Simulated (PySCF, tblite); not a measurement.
# C2HO radical: changes of charge

What do calculations give for the changes of charge of C2HO radical (`[CH]=C=O`)?

Computed with tblite 0.8.0 and PySCF 2.14.0 and routines of our own; the level stands in each step. Atoms count from 0.

## 1. The starting structure

4 atoms, charge 0, multiplicity 2; geometry from: start built from the parent or by distance geometry.

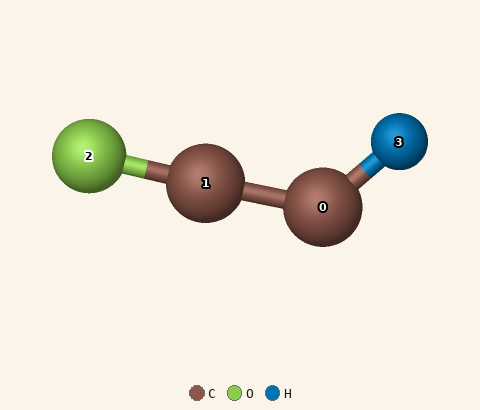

The starting geometry (carbon brown, oxygen green, hydrogen blue).

## 2. Relaxing the molecule with GFN2-xTB

The job: settings as JSON, then the geometry in Å.

```
{"job": {"kind": "relax", "xc": "GFN2-xTB", "basis": "xTB"}, "charge": 0, "multiplicity": 2}
C     -0.738400     0.321700    -0.176500
C      0.465900     0.094800    -0.467300
O      1.672400    -0.153800    -0.722500
H     -1.379500    -0.253100     0.449000
```

Run with:

```
OMP_NUM_THREADS=1 python redox_run.py task.json out
```

This one command runs all jobs of the session in turn.

The program printed:

```text
step      E/eV     max force
  0    -236.95641    6.380
  1    -236.72656   14.040
  2    -237.26133    2.397
  3    -237.30775    1.064
  4    -237.35579    1.223
  5    -237.40175    1.383
  6    -237.43686    0.983
  7    -237.44839    0.378
  8    -237.45658    0.346
  9    -237.48757    0.447
 10    -237.49632    0.504
 11    -237.50980    0.508
 12    -237.51615    0.502
 13    -237.52035    0.359
 14    -237.52347    0.137
 15    -237.52387    0.045
 16    -237.52389    0.021
 17    -237.52390    0.012
 18    -237.52391    0.013
 19    -237.52391    0.013
 20    -237.52392    0.008
```

Relaxation path: (the energy doesn't fall at every step)

| step | energy from step 0 (eV) | largest force (eV/Å) |
| --- | --- | --- |
| 0 | 0.0000 | 6.3796 |
| 1 | 0.2298 | 14.0395 |
| 2 | -0.3049 | 2.3966 |
| 3 | -0.3513 | 1.0637 |
| 4 | -0.3994 | 1.2233 |
| 5 | -0.4453 | 1.3830 |
| 6 | -0.4804 | 0.9828 |
| 7 | -0.4920 | 0.3782 |
| 8 | -0.5002 | 0.3461 |
| 9 | -0.5312 | 0.4474 |
| 10 | -0.5399 | 0.5036 |
| 11 | -0.5534 | 0.5085 |
| 12 | -0.5597 | 0.5016 |
| 13 | -0.5639 | 0.3591 |
| 14 | -0.5671 | 0.1369 |
| 15 | -0.5675 | 0.0449 |
| 16 | -0.5675 | 0.0206 |
| 17 | -0.5675 | 0.0117 |
| 18 | -0.5675 | 0.0135 |
| 19 | -0.5675 | 0.0130 |
| 20 | -0.5675 | 0.0083 |

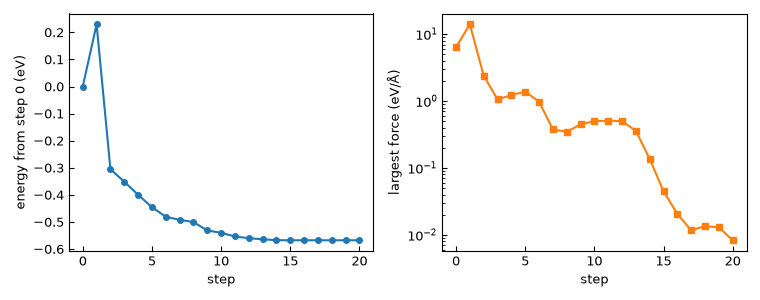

Energy and force, step by step.

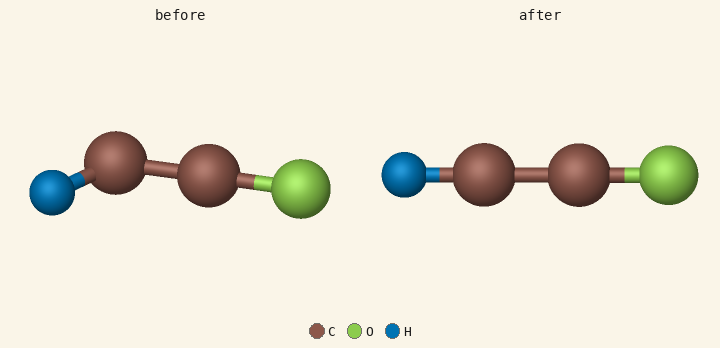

Before and after, at one scale.

Distances of close pairs at the start and the end, largest changes first:

| bond | before (Å) | after (Å) | change (Å) |
| --- | --- | --- | --- |
| C1–O2 | 1.258 | 1.178 | -0.080 |
| C0–H3 | 1.064 | 1.047 | -0.017 |
| C0–C1 | 1.260 | 1.249 | -0.010 |

The next job starts from the end point, and lists it.

## 3. Harmonic vibrations with GFN2-xTB

The job: settings as JSON, then the geometry in Å.

```
{"job": {"kind": "ir", "xc": "GFN2-xTB", "basis": "xTB"}, "charge": 0, "multiplicity": 2}
C     -0.611644    -0.001565    -0.002109
C      0.560598     0.006532    -0.433529
O      1.665900     0.014969    -0.840375
H     -1.594386    -0.010390     0.358666
```

The program printed:

```text
mode    cm-1     km/mol
  1     278.8     56.39
  2     279.1     56.39
  3     491.1      0.07
  4     491.3      0.07
  5    1341.1     54.22
  6    2226.2    313.56
  7    3404.3     53.58
ZPE 50.913  H(298)-E 63.174  G(298)-E -8.591 kJ/mol  S 240.70 J/(mol K)
```

Which atoms move in the most intense modes:

| cm⁻¹ | km/mol | atoms |
| --- | --- | --- |
| 279 | 56.4 | H3 43 %, C0 27 %, C1 27 % |
| 279 | 56.4 | H3 43 %, C0 27 %, C1 27 % |
| 491 | 0.1 | C1 44 %, H3 43 %, O2 13 % |
| 491 | 0.1 | C1 44 %, H3 43 %, O2 13 % |
| 1341 | 54.2 | O2 48 %, C0 46 % |
| 2226 | 313.6 | C1 70 %, C0 14 %, O2 13 % |
| 3404 | 53.6 | H3 89 %, C0 11 % |

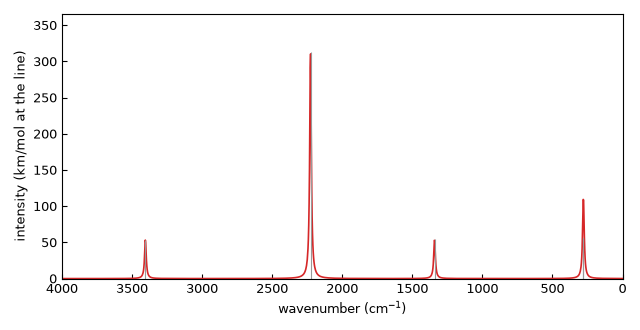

The infrared spectrum from these modes, unscaled. Lines are broadened to a width of 14 cm⁻¹ (Lorentzian).

## 4. Relaxing the molecule at PBE0-D3(BJ)/ma-def2-SVP

The job: settings as JSON, then the geometry in Å.

```
{"job": {"xc": "PBE0", "basis": "ma-def2-SVP", "d3": "d3bj", "grid": 1, "kind": "geom"}, "charge": 0, "multiplicity": 2}
C     -0.611644    -0.001565    -0.002109
C      0.560598     0.006532    -0.433529
O      1.665900     0.014969    -0.840375
H     -1.594386    -0.010390     0.358666
```

The program printed:

```text
step   0  E = -151.64191762  max force = 0.022093
step   1  E = -151.64304680  max force = 0.003246
step   2  E = -151.64305293  max force = 0.000072
optimisation converged
```

Run time: 3.1 s. Hardware: 1 thread of Arm Neoverse V1, shared host.

Along the way:

| step | energy from step 0 (eV) | largest force component (eV/Å) |
| --- | --- | --- |
| 0 | 0.0000 | 1.1361 |
| 1 | -0.0307 | 0.1669 |
| 2 | -0.0309 | 0.0037 |

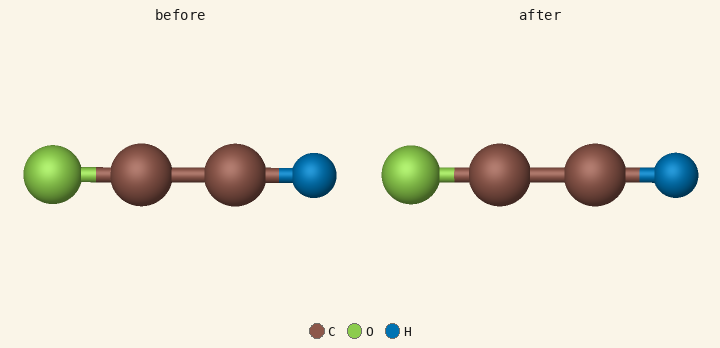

The geometry before (left) and after (right).

Distances of close pairs at the start and the end, largest changes first:

| bond | before (Å) | after (Å) | change (Å) |
| --- | --- | --- | --- |
| C0–H3 | 1.047 | 1.073 | +0.026 |
| C0–C1 | 1.249 | 1.269 | +0.020 |
| C1–O2 | 1.178 | 1.180 | +0.002 |

The final coordinates are the input of the step that follows.

| at the end point | value |
| --- | --- |
| point group (found at 0.08 Å tolerance) | Cinfv |
| rotational constants (GHz, main isotopes) | 10.736, 10.736 |
| dipole moment (D) | 2.20 |
| ⟨S²⟩ | 0.762 |

## 5. Harmonic vibrations (C₂HO radical): PBE0-D3(BJ)/ma-def2-SVP

The job: settings as JSON, then the geometry in Å.

```
{"job": {"xc": "PBE0", "basis": "ma-def2-SVP", "d3": "d3bj", "grid": 2, "kind": "hessian"}, "charge": 0, "multiplicity": 2}
C     -0.615052    -0.000306    -0.000945
C      0.575549     0.005636    -0.439064
O      1.682875     0.011877    -0.846634
H     -1.622347    -0.008487     0.369820
```

The program printed:

```text
coarse grid: 3880 points
cycle   1  E = -151.5468021138  dE =  4.616e-01  |g| = 3.921e-01  |ddm| = 2.030e+00
cycle   2  E = -151.2088341592  dE =  3.380e-01  |g| = 9.904e-01  |ddm| = 9.703e-01
cycle   3  E = -151.6103138341  dE = -4.015e-01  |g| = 7.566e-02  |ddm| = 6.873e-01
cycle   4  E = -151.6121493499  dE = -1.836e-03  |g| = 5.281e-02  |ddm| = 1.197e-01
cycle   5  E = -151.6137092750  dE = -1.560e-03  |g| = 1.164e-02  |ddm| = 5.874e-02
cycle   6  E = -151.6138262957  dE = -1.170e-04  |g| = 4.511e-03  |ddm| = 1.677e-02
cycle   7  E = -151.6138619497  dE = -3.565e-05  |g| = 1.680e-03  |ddm| = 1.141e-02
cycle   8  E = -151.6138673845  dE = -5.435e-06  |g| = 3.990e-04  |ddm| = 5.181e-03
final grid: 39000 points
cycle   9  E = -151.6430522299  dE =  4.320e-06  |g| = 6.529e-03  |ddm| = 2.650e-02
cycle  10  E = -151.6429828704  dE =  6.936e-05  |g| = 1.466e-02  |ddm| = 1.351e-02
cycle  11  E = -151.6430689970  dE = -8.613e-05  |g| = 7.936e-04  |ddm| = 9.884e-03
cycle  12  E = -151.6430693586  dE = -3.617e-07  |g| = 1.428e-04  |ddm| = 8.274e-04
cycle  13  E = -151.6430693954  dE = -3.674e-08  |g| = 9.585e-05  |ddm| = 3.113e-04
cycle  14  E = -151.6430694089  dE = -1.353e-08  |g| = 4.462e-05  |ddm| = 2.162e-04
cycle  15  E = -151.6430694113  dE = -2.412e-09  |g| = 6.028e-06  |ddm| = 1.114e-04
cycle  16  E = -151.6430694114  dE = -5.781e-11  |g| = 1.647e-06  |ddm| = 1.640e-05
converged SCF energy = -151.6430694114

mode    cm-1
  1    -177.6
  2     468.7
  3     533.9
  4     562.8
  5    1334.8
  6    2158.0
  7    3476.2
ZPE 52.109  H(298)-E 64.033  G(298)-E -7.451 kJ/mol  S 239.76 J/(mol K)
```

It took 18 s on 1 thread of Arm Neoverse V1, shared host; peak memory 0.73 GiB.

Zero-point energy 52.11 kJ/mol (xTB gave 50.91). The log holds an imaginary mode, so this geometry is no minimum and the value is not that of one.

## 6. Optimising the geometry at PBE0-D3(BJ)/ma-def2-SVP

The job: settings as JSON, then the geometry in Å.

```
{"job": {"xc": "PBE0", "basis": "ma-def2-SVP", "d3": "d3bj", "grid": 1, "kind": "geom"}, "charge": 0, "multiplicity": 2}
C     -0.623773    -0.002121    -0.024680
C      0.580719     0.006729    -0.425019
O      1.682288     0.011746    -0.848213
H     -1.570746     0.002177     0.510261
```

The program printed:

```text
step   0  E = -151.64301913  max force = 0.011336
step   1  E = -151.62322704  max force = 0.163094
step   2  E = -151.64212766  max force = 0.033652
step   3  E = -151.64289974  max force = 0.014318
step   4  E = -151.64307872  max force = 0.003075
step   5  E = -151.64309117  max force = 0.000426
step   6  E = -151.64309492  max force = 0.000730
step   7  E = -151.64311704  max force = 0.002183
step   8  E = -151.64319418  max force = 0.009184
step   9  E = -151.64317610  max force = 0.020182
step  10  E = -151.64336436  max force = 0.009667
step  11  E = -151.64354923  max force = 0.005185
step  12  E = -151.64368342  max force = 0.001560
step  13  E = -151.64373164  max force = 0.000992
step  14  E = -151.64373685  max force = 0.000260
optimisation converged
```

Run time: 14 s. Hardware: 1 thread of Arm Neoverse V1, shared host.

The steps of the relaxation: (the energy doesn't fall at every step)

| step | energy from step 0 (eV) | largest force component (eV/Å) |
| --- | --- | --- |
| 0 | 0.0000 | 0.5829 |
| 1 | 0.5386 | 8.3866 |
| 2 | 0.0243 | 1.7305 |
| 3 | 0.0032 | 0.7363 |
| 4 | -0.0016 | 0.1581 |
| 5 | -0.0020 | 0.0219 |
| 6 | -0.0021 | 0.0375 |
| 7 | -0.0027 | 0.1123 |
| 8 | -0.0048 | 0.4723 |
| 9 | -0.0043 | 1.0378 |
| 10 | -0.0094 | 0.4971 |
| 11 | -0.0144 | 0.2666 |
| 12 | -0.0181 | 0.0802 |
| 13 | -0.0194 | 0.0510 |
| 14 | -0.0195 | 0.0134 |

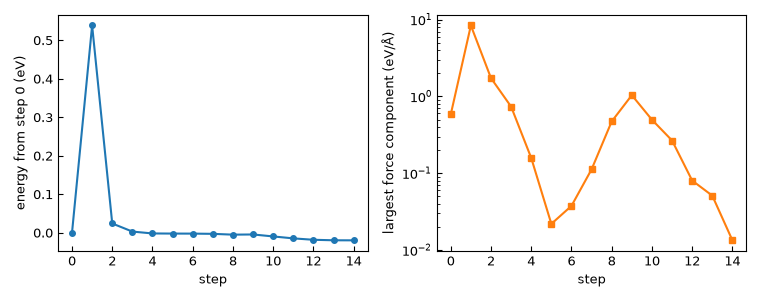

Energy and largest force along the relaxation.

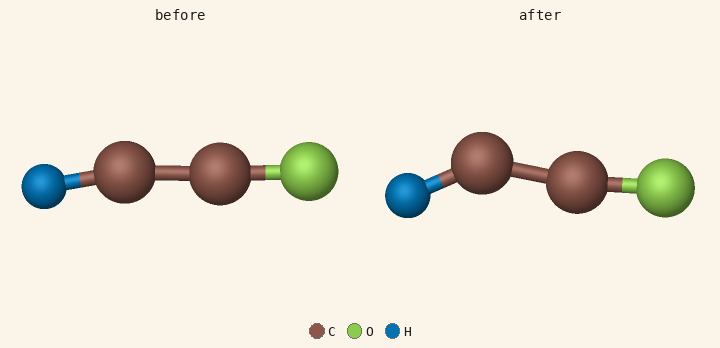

Before and after, at one scale.

Distances of close pairs at the start and the end, largest changes first:

| bond | before (Å) | after (Å) | change (Å) |
| --- | --- | --- | --- |
| C0–C1 | 1.269 | 1.289 | +0.019 |
| C0–H3 | 1.088 | 1.080 | -0.007 |
| C1–O2 | 1.180 | 1.173 | -0.007 |

The end geometry stands in the next job.

| at the end point | value |
| --- | --- |
| rotational constants (GHz, main isotopes) | 1656.9, 10.827, 10.757 |
| dipole moment (D) | 1.95 |
| ⟨S²⟩ | 0.761 |

## 7. Harmonic vibrations (C2HO radical): PBE0-D3(BJ)/ma-def2-SVP

The job: settings as JSON, then the geometry in Å.

```
{"job": {"xc": "PBE0", "basis": "ma-def2-SVP", "d3": "d3bj", "grid": 2, "kind": "hessian"}, "charge": 0, "multiplicity": 2}
C     -0.705364    -0.009583    -0.211747
C      0.570565     0.008156    -0.390441
O      1.699678     0.018051    -0.709617
H     -1.496385     0.001915     0.524172
```

The program printed:

```text
coarse grid: 3880 points
cycle   1  E = -151.5510105016  dE =  4.436e-01  |g| = 3.873e-01  |ddm| = 1.933e+00
cycle   2  E = -151.2442404332  dE =  3.068e-01  |g| = 9.580e-01  |ddm| = 9.392e-01
cycle   3  E = -151.6093446058  dE = -3.651e-01  |g| = 9.278e-02  |ddm| = 6.926e-01
cycle   4  E = -151.6127384705  dE = -3.394e-03  |g| = 5.420e-02  |ddm| = 1.405e-01
cycle   5  E = -151.6144252787  dE = -1.687e-03  |g| = 9.869e-03  |ddm| = 7.531e-02
cycle   6  E = -151.6145189018  dE = -9.362e-05  |g| = 3.976e-03  |ddm| = 2.118e-02
cycle   7  E = -151.6145476179  dE = -2.872e-05  |g| = 1.512e-03  |ddm| = 1.119e-02
cycle   8  E = -151.6145528964  dE = -5.279e-06  |g| = 4.006e-04  |ddm| = 5.220e-03
final grid: 39000 points
cycle   9  E = -151.6437281508  dE =  4.394e-06  |g| = 6.491e-03  |ddm| = 1.917e-02
cycle  10  E = -151.6436574211  dE =  7.073e-05  |g| = 1.474e-02  |ddm| = 1.602e-02
cycle  11  E = -151.6437445743  dE = -8.715e-05  |g| = 8.509e-04  |ddm| = 1.146e-02
cycle  12  E = -151.6437450005  dE = -4.262e-07  |g| = 1.386e-04  |ddm| = 1.137e-03
cycle  13  E = -151.6437450355  dE = -3.498e-08  |g| = 9.106e-05  |ddm| = 4.167e-04
cycle  14  E = -151.6437450512  dE = -1.572e-08  |g| = 4.519e-05  |ddm| = 2.629e-04
cycle  15  E = -151.6437450546  dE = -3.437e-09  |g| = 8.686e-06  |ddm| = 1.586e-04
cycle  16  E = -151.6437450548  dE = -1.676e-10  |g| = 2.979e-06  |ddm| = 3.557e-05
cycle  17  E = -151.6437450548  dE = -2.859e-11  |g| = 1.046e-06  |ddm| = 1.473e-05
converged SCF energy = -151.6437450548

mode    cm-1
  1     364.4
  2     498.0
  3     551.1
  4    1307.1
  5    2151.1
  6    3407.9
ZPE 49.523  H(298)-E 61.464  G(298)-E -11.967 kJ/mol  S 246.29 J/(mol K)
```

Wall time 18 s (1 thread of Arm Neoverse V1, shared host); peak memory 0.73 GiB.

Zero-point energy 49.52 kJ/mol (xTB gave 50.91).

## 8. Single point (C₂HO radical): wB97X-D3(BJ)/ma-def2-TZVP

Geometry: PBE0-D3(BJ)/ma-def2-SVP.

The job: settings as JSON, then the geometry in Å.

```
{"job": {"kind": "sp", "xc": "wB97X", "basis": "ma-def2-TZVP", "d3": "d3bj", "grid": 2}, "charge": 0, "multiplicity": 2}
C     -0.705364    -0.009583    -0.211747
C      0.570565     0.008156    -0.390441
O      1.699678     0.018051    -0.709617
H     -1.496385     0.001915     0.524172
```

The program printed:

```text
coarse grid: 3880 points
cycle   1  E = -151.9367438363  dE =  4.721e-01  |g| = 4.526e-01  |ddm| = 1.239e+00
cycle   2  E = -151.8425264976  dE =  9.422e-02  |g| = 7.171e-01  |ddm| = 5.943e-01
cycle   3  E = -152.0233173952  dE = -1.808e-01  |g| = 4.399e-02  |ddm| = 3.521e-01
cycle   4  E = -152.0242062059  dE = -8.888e-04  |g| = 2.723e-02  |ddm| = 4.946e-02
cycle   5  E = -152.0246665767  dE = -4.604e-04  |g| = 8.217e-03  |ddm| = 2.680e-02
cycle   6  E = -152.0247692194  dE = -1.026e-04  |g| = 3.701e-03  |ddm| = 1.119e-02
cycle   7  E = -152.0248132082  dE = -4.399e-05  |g| = 1.305e-03  |ddm| = 9.625e-03
cycle   8  E = -152.0248187966  dE = -5.588e-06  |g| = 5.015e-04  |ddm| = 3.676e-03
final grid: 39000 points
cycle   9  E = -152.0227065170  dE = -1.361e-05  |g| = 3.334e-03  |ddm| = 2.714e-02
cycle  10  E = -152.0227028443  dE =  3.673e-06  |g| = 4.742e-03  |ddm| = 3.491e-03
cycle  11  E = -152.0227104310  dE = -7.587e-06  |g| = 2.263e-04  |ddm| = 2.233e-03
cycle  12  E = -152.0227105510  dE = -1.200e-07  |g| = 1.589e-04  |ddm| = 4.456e-04
cycle  13  E = -152.0227106102  dE = -5.921e-08  |g| = 1.089e-04  |ddm| = 3.037e-04
cycle  14  E = -152.0227106647  dE = -5.448e-08  |g| = 3.381e-05  |ddm| = 5.139e-04
cycle  15  E = -152.0227106696  dE = -4.860e-09  |g| = 1.019e-05  |ddm| = 1.695e-04
converged SCF energy = -152.0227106696
```

Wall time 2.9 s (1 thread of Arm Neoverse V1, shared host).

## 9. Single point (C2HO−): wB97X-D3(BJ)/ma-def2-TZVP

Geometry: PBE0-D3(BJ)/ma-def2-SVP, that of another charge or spin state.

The job: settings as JSON, then the geometry in Å.

```
{"job": {"kind": "sp", "xc": "wB97X", "basis": "ma-def2-TZVP", "d3": "d3bj", "grid": 2}, "charge": -1, "multiplicity": 1}
C     -0.705364    -0.009583    -0.211747
C      0.570565     0.008156    -0.390441
O      1.699678     0.018051    -0.709617
H     -1.496385     0.001915     0.524172
```

The program printed:

```text
coarse grid: 3880 points
cycle   1  E = -151.9960010061  dE =  4.129e-01  |g| = 6.969e-01  |ddm| = 1.766e+00
cycle   2  E = -151.9891128330  dE =  6.888e-03  |g| = 8.288e-01  |ddm| = 1.103e+00
cycle   3  E = -152.1004262319  dE = -1.113e-01  |g| = 1.140e-01  |ddm| = 4.832e-01
cycle   4  E = -152.1031451240  dE = -2.719e-03  |g| = 3.841e-02  |ddm| = 1.252e-01
cycle   5  E = -152.1035352286  dE = -3.901e-04  |g| = 1.326e-02  |ddm| = 5.560e-02
cycle   6  E = -152.1035938860  dE = -5.866e-05  |g| = 3.902e-03  |ddm| = 2.827e-02
cycle   7  E = -152.1036029254  dE = -9.039e-06  |g| = 9.078e-04  |ddm| = 2.970e-02
final grid: 39000 points
cycle   8  E = -152.1014991940  dE = -1.453e-05  |g| = 4.144e-03  |ddm| = 4.243e-02
cycle   9  E = -152.1014971146  dE =  2.079e-06  |g| = 5.500e-03  |ddm| = 1.073e-02
cycle  10  E = -152.1015022433  dE = -5.129e-06  |g| = 3.695e-04  |ddm| = 3.555e-03
cycle  11  E = -152.1015023164  dE = -7.313e-08  |g| = 2.486e-04  |ddm| = 3.705e-03
cycle  12  E = -152.1015023489  dE = -3.253e-08  |g| = 6.364e-05  |ddm| = 2.278e-03
cycle  13  E = -152.1015023592  dE = -1.030e-08  |g| = 1.435e-05  |ddm| = 2.545e-03
cycle  14  E = -152.1015023596  dE = -3.761e-10  |g| = 3.494e-06  |ddm| = 4.194e-04
converged SCF energy = -152.1015023596
```

Wall time 1.4 s (1 thread of Arm Neoverse V1, shared host).

## 10. Optimising the geometry with GFN2-xTB

This step treats C₂HO−, `C#C[O-]`.

The job: settings as JSON, then the geometry in Å.

```
{"job": {"kind": "relax", "xc": "GFN2-xTB", "basis": "xTB"}, "charge": -1, "multiplicity": 1}
C     -0.689100    -0.015700    -0.217000
C      0.559800     0.016800    -0.413500
O      1.717100     0.010400    -0.706400
H     -1.498900     0.016500     0.503600
```

The program printed:

```text
step      E/eV     max force
  0    -243.87979    6.814
  1    -243.20467   17.010
  2    -244.00630    1.746
  3    -244.03620    1.412
  4    -244.04957    0.437
  5    -244.05655    0.467
  6    -244.06206    0.524
  7    -244.06539    0.314
  8    -244.06648    0.094
  9    -244.06679    0.084
 10    -244.06715    0.102
 11    -244.06764    0.126
 12    -244.06815    0.098
 13    -244.06844    0.046
 14    -244.06849    0.007
```

Along the way: (the energy doesn't fall at every step)

| step | energy from step 0 (eV) | largest force (eV/Å) |
| --- | --- | --- |
| 0 | 0.0000 | 6.8136 |
| 1 | 0.6751 | 17.0104 |
| 2 | -0.1265 | 1.7460 |
| 3 | -0.1564 | 1.4120 |
| 4 | -0.1698 | 0.4371 |
| 5 | -0.1768 | 0.4671 |
| 6 | -0.1823 | 0.5244 |
| 7 | -0.1856 | 0.3140 |
| 8 | -0.1867 | 0.0941 |
| 9 | -0.1870 | 0.0837 |
| 10 | -0.1874 | 0.1023 |
| 11 | -0.1878 | 0.1261 |
| 12 | -0.1884 | 0.0978 |
| 13 | -0.1886 | 0.0457 |
| 14 | -0.1887 | 0.0073 |

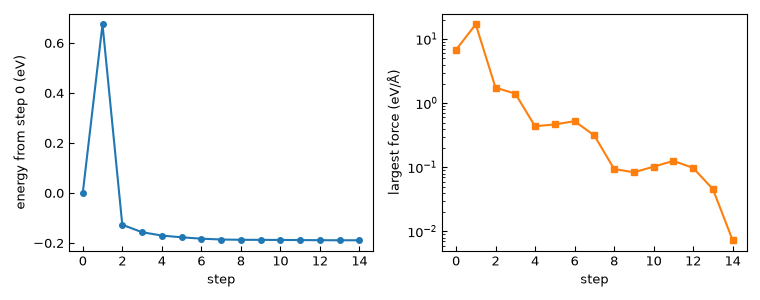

Energy and force, step by step.

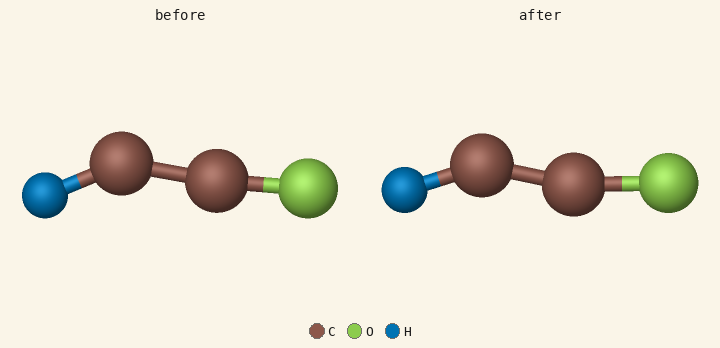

Before and after, at one scale.

Close pairs (by a distance rule), those that changed most:

| bond | before (Å) | after (Å) | change (Å) |
| --- | --- | --- | --- |
| C1–O2 | 1.194 | 1.238 | +0.044 |
| C0–C1 | 1.265 | 1.224 | -0.041 |
| C0–H3 | 1.084 | 1.060 | -0.024 |

The next job starts from the end point, and lists it.

[end of part 1 of 2]
